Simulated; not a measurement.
**Quasiparticle gap of SnH2C (chair-type functionalised monolayer)**

Aim: the quasiparticle gap of SnH2C (chair-type functionalised monolayer), starting from HSE06.

Calculated with the unnamed code; HSE06, then G0W0 on it, plane waves, PAW.

**1. Set-up**

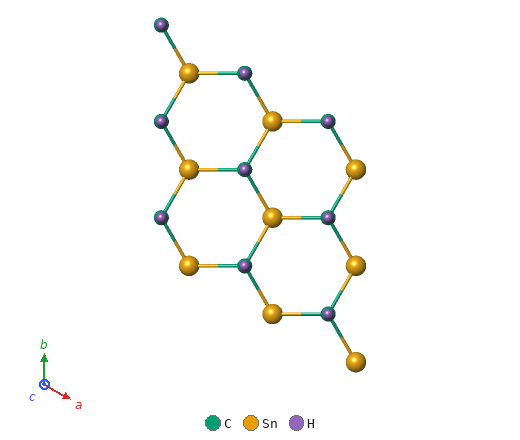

Start, viewed from above; carbon teal, tin orange, hydrogen purple. 3×3×1 cells are drawn.

The cell holds 4 atoms: 1 C, 1 Sn and 2 H. Cell: a = 3.605 Å, b = 3.605 Å, c = 30.200 Å, α = 90.0°, β = 90.0°, γ = 120.0°. Vacuum lies along c.

The structure was relaxed with PBE. The runs that relaxed it are not among those shown. The Coulomb interaction is cut off across the vacuum.

**2. The starting point: HSE06**

The screened hybrid is the usual rung above semilocal functionals: a quarter of exact exchange, cut off beyond a few ångström.

This step: DFT, HSE06, plane waves, PAW; PAW set soft_1.

Input file input.yaml:

```yaml
crystal:
  lattice:
    - [3.6052135561, 0.0, 0.0]
    - [-1.8026067781, 3.1222065257, 0.0]
    - [0.0, 0.0, 30.2]
  atoms:
    - { symbol: C, position: [0.3333333333, 0.6666666667, 0.5214790811] }
    - { symbol: Sn, position: [0.6666666667, 0.3333333333, 0.4994250545] }
    - { symbol: H, position: [0.3333333333, 0.6666666667, 0.5579564169] }
    - { symbol: H, position: [0.6666666667, 0.3333333333, 0.4420435831] }
  periodic: [true, true, false]
kpoints:
  mp_grid: { grid: [6, 6, 1] }
  band_path:
    path: [[0.0, 0.0, 0.0], [0.5, 0.0, 0.0], [0.3333333333, 0.3333333333, 0.0]]
    npoints: 1
hamiltonian:
  xc: hse06
  pseudopotentials: { kind: paw, paw: { folder: soft_1 } }
scf:
  occupations: { method: fixed }
  n_extra_bands: 5
  convergence: { dr2_threshold: 1.0e-10 }
output:
  eigenvalues: true
  write_density: true
  write_potential: true
  elf: true
  volumetric_format: npy
```

The run is started by

```sh
$ dft run input.yaml --threads 4 --pin off --max-ram 17510MiB --backend cpu --events-out ev --progress --plain --runs-dir out
```

Numbers of over 12 decimals in the logs are rounded to 6 here.

Log:

```text
scf.n_extra_bands = 5 over 10 filled bands (N_el = 20.0): the run solves 15 bands
Engine: dft, aarch64-unknown-linux-gnu
Pseudopotentials: kind: paw
Pseudopotential: C, paw, valence charge 4, recommended cutoff 420 eV (normal), soft_1/C.paw
Pseudopotential: Sn, paw, valence charge 14, recommended cutoff 420 eV (normal), soft_1/Sn.paw
Pseudopotential: H, paw, valence charge 1, recommended cutoff 420 eV (normal), soft_1/H.paw
Functional definition: HSE06
  parameter a = 0.25
  parameter omega = 0.11/bohr
  exchange = pbe_x - a*pbe_x_sr(omega) + a*exact_x_sr(omega)
  correlation = pbe_c
davidson cushion auto → on  (no smearing: the cushion is to keep the highest requested band from converging to the state above it; pin scf.eigensolver.cushion to override)
Crystal: 4 atoms, lattice volume = 339.938 Å³
Basis set: ecut = 420 eV, 6557 PW (Γ)
Bands: 15, of which v1, the nominal top of the filled ones, is band 10 counted from 1 (9 counted from 0)
Symmetry: 6 space group operations
Space group: P3m1 (ITA 156), of the structure as read, at distance tolerance 7.0e-5 Å
k-points: 7 of 36 (time reversal used)
Non-local potential: C, projectors of the file, l = 0: 2, l = 1: 2, l = 2: 1
Non-local potential: Sn, projectors of the file, l = 0: 2, l = 1: 2, l = 2: 2, l = 3: 1
Non-local potential: H, projectors of the file, l = 0: 2, l = 1: 1
PAW form: soft (Blöchl's): semilocal exchange-correlation on the pseudo side does not see the compensation charge
PAW frozen core: C, regenerated for the run's functional, and the local potential with it (the file was generated under x = pbe(κ = 0.804, μ = 0.219515), c = pbe(β = 0.066725))
PAW frozen core: Sn, regenerated for the run's functional, and the local potential with it (the file was generated under x = pbe(κ = 0.804, μ = 0.219515), c = pbe(β = 0.066725))
PAW one-centre angular grid: C, 110 points (default); XC on 64 Gauss nodes
PAW one-centre angular grid: Sn, 590 points (default); XC on 64 Gauss nodes
PAW one-centre angular grid: H, 110 points (default); XC on 64 Gauss nodes
Initial density: superposition of atomic densities (neutral atoms: chi_scale 0, normalization atom)
Initial wavefunctions: pseudopotential atomic-orbital guess
Functional: x = pbe(κ = 0.804, μ = 0.219515), c = pbe(β = 0.066725), warm-up for x = pbe(κ = 0.804, μ = 0.219515) + 0.25 (exact − pbe) at short range (hse, ω = 0.207870 Å⁻¹), c = pbe(β = 0.066725); HSE06 as pw.x's `hse` composes it (authors' and Libxc's form: `xc: wpbeh`)
iter 1 solved again at ethr=4.56e-2 eV; its pass at ethr=1.00e-1 eV (dr2=9.12e0 eV) is discarded
SCF iter   1: F=—  HF=-6308.267523 eV  |F-HF|=—  |Δ(HF+E_count)|=         —  Δρ=4.23e-2  dr2=9.15e0  ethr=4.56e-2  ⟨swp⟩=2.3  Hψ=601  notcnv=0
preconditioner: auto → none  [insulator: Δε(μ)=3.743 eV  Ē_g=18.707 eV  n_scr=16 (ndim 8)  ℏωp=9.0 eV  f_vac=0.783]
SCF iter   2: F=—  HF=-6306.404579 eV  |F-HF|=—  |Δ(HF+E_count)|=    1.86e0  Δρ=2.60e-2  dr2=3.32e0  ethr=4.56e-2  ⟨swp⟩=5.6  Hψ=319  notcnv=0  defer=4
SCF iter   3: F=—  HF=-6305.726355 eV  |F-HF|=—  |Δ(HF+E_count)|=   6.78e-1  Δρ=8.27e-3  dr2=4.53e-1  ethr=1.66e-2  ⟨swp⟩=4.7  Hψ=308  notcnv=0  defer=12
SCF iter   4: F=—  HF=-6305.641412 eV  |F-HF|=—  |Δ(HF+E_count)|=   8.49e-2  Δρ=4.34e-3  dr2=6.38e-2  ethr=2.26e-3  ⟨swp⟩=4.6  Hψ=302  notcnv=0  defer=6
iter 5 solved again at ethr=2.14e-5 eV; its pass at ethr=3.19e-4 eV (dr2=4.29e-3 eV) is discarded
SCF iter   5: F=—  HF=-6305.630550 eV  |F-HF|=—  |Δ(HF+E_count)|=   1.09e-2  Δρ=1.06e-3  dr2=4.25e-3  ethr=2.14e-5  ⟨swp⟩=4.7  Hψ=592  notcnv=0  defer=11
SCF iter   6: F=-6305.630355 eV  HF=-6305.630276 eV  |F-HF|=7.86e-5  |Δ(HF+E_count)|=   2.74e-4  Δρ=2.77e-4  dr2=1.07e-4  ethr=2.13e-5  ⟨swp⟩=4.7  Hψ=306  notcnv=0  defer=5
SCF 1 stopped early in 6 iterations: F = -6305.630355 eV  dr2 = 1.07e-4
  greatest PAW one-centre occupation: 0.991 electrons in one spin orbital (limit 2), on the Sn atom at site 1 (counted from 0), in its partial waves of l = 2
Initial density: handed on by an earlier stage of this run
Initial wavefunctions: those handed on with the density
Functional: x = pbe(κ = 0.804, μ = 0.219515) + 0.25 (exact − pbe) at short range (hse, ω = 0.207870 Å⁻¹), c = pbe(β = 0.066725); HSE06 as pw.x's `hse` composes it (authors' and Libxc's form: `xc: wpbeh`)
Exchange kernel: α = 0.2500, screened, ω = 0.2079 Å⁻¹, Wigner–Seitz truncation, v(0) = 1046.3135 eV·Å³, q-mesh 6×6×1, nearest image of the exchange supercell L = 21.63 Å, pair-density grid 20×20×144, without the augmentation charges, whose exchange is taken in its separable form by FFT convolution over the k-point mesh (sized by the pseudopotential files, 24×24×216 at the most), smooth part of the exact exchange by density-matrix convolution
Frozen-core exchange: fock
SCF iter   1: F=—  HF=-6309.869846 eV  |F-HF|=—  |Δ(HF+E_count)|=         —  Δρ=2.22e-3  dr2=8.54e-3  ethr=5.36e-6  ⟨swp⟩=14.9  Hψ=700  notcnv=0
preconditioner: auto → none  [insulator: Δε(μ)=3.000 eV  Ē_g=11.825 eV  n_scr=16 (ndim 8)  ℏωp=6.4 eV  f_vac=0.807]
SCF iter   2: F=—  HF=-6309.867238 eV  |F-HF|=—  |Δ(HF+E_count)|=   2.61e-3  Δρ=6.98e-4  dr2=1.30e-3  ethr=5.36e-6  ⟨swp⟩=3.7  Hψ=352  notcnv=0
[...]
SCF iter   4: F=—  HF=-6309.872065 eV  |F-HF|=—  |Δ(HF+E_count)|=   5.81e-5  Δρ=4.01e-5  dr2=1.32e-5  ethr=8.55e-7  ⟨swp⟩=3.1  Hψ=254  notcnv=0
SCF iter   5: F=-6309.872118 eV  HF=-6309.872120 eV  |F-HF|=1.26e-6  |Δ(HF+E_count)|=   5.42e-5  Δρ=2.43e-5  dr2=2.28e-6  ethr=2.62e-8  ⟨swp⟩=6.0  Hψ=453  notcnv=0  defer=8
SCF 2 stopped early in 5 iterations: F = -6309.872118 eV  dr2 = 2.28e-6
  greatest PAW one-centre occupation: 0.992 electrons in one spin orbital (limit 2), on the Sn atom at site 1 (counted from 0), in its partial waves of l = 2
hybrid outer 1: dexx = +5.580e-3 eV, tail = 2.06e-5 eV
Exchange kernel: α = 0.2500, screened, ω = 0.2079 Å⁻¹, Wigner–Seitz truncation, v(0) = 1046.3135 eV·Å³, q-mesh 6×6×1, nearest image of the exchange supercell L = 21.63 Å, pair-density grid 20×20×144, without the augmentation charges, whose exchange is taken in its separable form by FFT convolution over the k-point mesh (sized by the pseudopotential files, 24×24×216 at the most), smooth part of the exact exchange by density-matrix convolution
Frozen-core exchange: fock
SCF iter   1: F=—  HF=-6309.872046 eV  |F-HF|=—  |Δ(HF+E_count)|=         —  Δρ=1.55e-5  dr2=7.97e-7  ethr=5.15e-7  ⟨swp⟩=3.7  Hψ=275  notcnv=0
preconditioner: auto → none  [insulator: Δε(μ)=3.044 eV  Ē_g=11.819 eV  n_scr=16 (ndim 8)  ℏωp=6.4 eV  f_vac=0.808]
SCF iter   2: F=—  HF=-6309.872046 eV  |F-HF|=—  |Δ(HF+E_count)|=   1.80e-7  Δρ=8.49e-6  dr2=3.13e-7  ethr=3.21e-9  ⟨swp⟩=5.6  Hψ=414  notcnv=0
SCF iter   3: F=—  HF=-6309.872047 eV  |F-HF|=—  |Δ(HF+E_count)|=   3.93e-7  Δρ=3.95e-6  dr2=6.92e-8  ethr=1.20e-9  ⟨swp⟩=5.4  Hψ=357  notcnv=0  defer=1
SCF iter   4: F=—  HF=-6309.872047 eV  |F-HF|=—  |Δ(HF+E_count)|=   1.42e-8  Δρ=1.64e-6  dr2=1.18e-8  ethr=3.08e-10  ⟨swp⟩=4.0  Hψ=318  notcnv=0
SCF iter   5: F=—  HF=-6309.872047 eV  |F-HF|=—  |Δ(HF+E_count)|=   5.46e-9  Δρ=1.13e-6  dr2=6.31e-9  ethr=5.29e-11  ⟨swp⟩=5.0  Hψ=311  notcnv=0  defer=6
SCF iter   6: F=—  HF=-6309.872047 eV  |F-HF|=—  |Δ(HF+E_count)|=   1.66e-9  Δρ=3.41e-7  dr2=9.18e-10  ethr=3.05e-11  ⟨swp⟩=3.6  Hψ=269  notcnv=0
SCF iter   7: F=—  HF=-6309.872047 eV  |F-HF|=—  |Δ(HF+E_count)|=  1.27e-10  Δρ=1.45e-7  dr2=1.44e-10  ethr=3.51e-12  ⟨swp⟩=4.4  Hψ=314  notcnv=0
SCF iter   8: F=-6309.872047 eV  HF=-6309.872047 eV  |F-HF|=5.73e-11  |Δ(HF+E_count)|=  4.43e-10  Δρ=1.40e-7  dr2=9.38e-11  ethr=1.00e-12  ⟨swp⟩=6.3  Hψ=382  notcnv=0
SCF 3 converged in 8 iterations: F = -6309.872047 eV  dr2 = 9.38e-11
hybrid outer 2: dexx = +4.875e-7 eV, tail = 7.89e-9 eV, Δε = 1.66e-3 eV (about 4.25e-5 eV left of the loop's levels)
NSCF: frozen V_eff on 3 k-points
WARN: The output density's exchange-correlation potential varies sharply where the density is thin. Do not read a vacuum level from v_tot or v_xc, or from such a field of the output density. On a cell that repeats whose density bears no net charge and no dipole along the vacuum's axis use v_es (v_loc + v_h of the components); under efield.dipole_correction with no amplitude use v_es + v_field, which holds any externa [...]
hybrid SCF converged: 2 outer / 13 inner (+6 warm-up), last move |dexx| = 4.87e-7 eV, tail = 7.89e-9 eV
Stability not checked: this state was not tested for a lower state beside it, because the functional holds exact exchange (a hybrid, or Hartree-Fock), whose exchange loop this test does not read (fock_operator; see scf.lower_state_search)
Free energy (F): -6309.872047 eV
Frozen-core exchange: fock
Harris-Foulkes:  -6309.872047 eV  (|F-HF|=5.73e-11)
Internal energy: -6309.872047 eV  (E = F + TS)
E sigma→0 (E₀):  -6309.872047 eV
Fermi energy:    -5.403746 eV
--- Per-component energies (eV) ---
  E_band       = -386.259730
  E_kinetic    = 279.722024
  E_local      = -22661.077693  (includes V_loc(G=0)·N_el)
  E_nonlocal   = 166.369834
  E_hartree    = 11179.527597
  E_xc         = -152.341751
  E_vxc        = -128.175533  (∫ρ·V_xc dr)
  E_exx        = -48.914692  (= α·E_x^exact, valence–valence)
  E_paw        = -4464.939461  (= ΣΔE_a)
  E_vpaw       = -304.322295  (= ΣTr[D̂ρ^β])
  E_aug_tail   = -0.001691  (compensation charges beyond the density's cutoff)
  E_ewald      = 9391.542128
  E_core_change = 0.241658  (= ΣΔE_core)
  E_smearing   = -0.000000  (= −TS)
  E_closure    = 0.000000  (closes the sum)
  Σ components = -6309.872047   (vs F -6309.872047, Δ=0.00e0)
--- Band table (eV; the first three rows and the last of 7) ---
  k-point 0: bands = [... 6 lower, -12.8069, -8.0325, -5.4037, -5.4037, -2.3593, -0.9047, -0.2623, 0.1356, ... 1 higher]
  k-point 1: bands = [... 6 lower, -12.6502, -8.0566, -7.2118, -5.9152, -1.2818, -0.3579, 0.1471, 0.4346, ... 1 higher]
  k-point 2: bands = [... 6 lower, -12.5356, -9.5914, -7.9409, -6.7491, -1.0896, 0.4046, 0.7287, 1.3506, ... 1 higher]
  k-point 6: bands = [... 6 lower, -12.7117, -9.8023, -9.3429, -7.9351, 0.2883, 1.4298, 1.4902, 2.4648, ... 1 higher]
  the weakly bound empty levels are not read free of the cell's end (exact_exchange)
```

Elapsed: 73 s, on 4 threads of Arm Neoverse V1, shared host; peak memory 4.2 GiB; 4.6 min of CPU time.

In the SCF lines HF is the Harris–Foulkes energy and dr2 the Hartree energy of the density residual, in eV; the loop may stop once dr2 is under the threshold and the program's other checks hold. Hψ counts applications of the Hamiltonian.

Numbers from this step:

```yaml
gap: 3.044 eV
valence_top_at: Γ
conduction_bottom_at: Γ
least_direct_gap: 3.044 eV
cell_height: 30.20 Å
thickness_between_outer_atoms: 3.501 Å
ionisation_potential_top_face: 4.690 eV
electron_affinity_top_face: 1.645 eV
exact_exchange_fraction: 0.25
```

The gap is direct, at Γ.

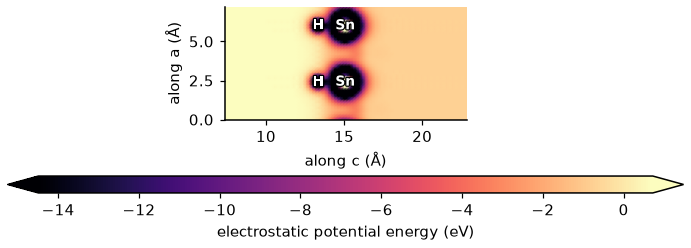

Electrostatic potential energy in the ca plane at fractional y = 0.333, with atoms of Sn and H within 0.2 Å of it. With pseudopotentials it is smooth inside the atoms' cores, unlike the true potential. The far vacuum is left out of the map.

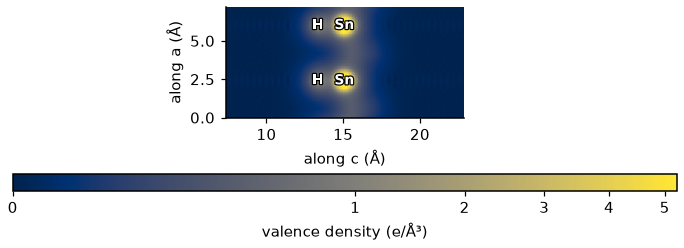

Valence density in the ca plane at fractional y = 0.333, with atoms of Sn and H within 0.2 Å of it. It is the smooth field of the valence electrons, not physical close to the nuclei. The colour scale is stretched toward low values. The far vacuum is left out of the map.

(Continued in part 2 of 2.)

[Paths, hosts, dates, memory and timing lines, banners, echoed tables and standing remarks are left out of the program output.]

[Logs are printed without paths, hosts, clocks, repeated set-up lines and the standing remarks that a program may print on its own settings, such as how far it seeks lower states.]

[Runs of the session that timed out or met a known fault of the program may be left out.]

[Cells called generated may have been cut or substituted from an entry of the Crystallography Open Database or the Materials Project.]

[Hosts, paths, dates, database ids (printed as entryN), source tags and the programs' standing remarks are cut or masked in the printed files.]
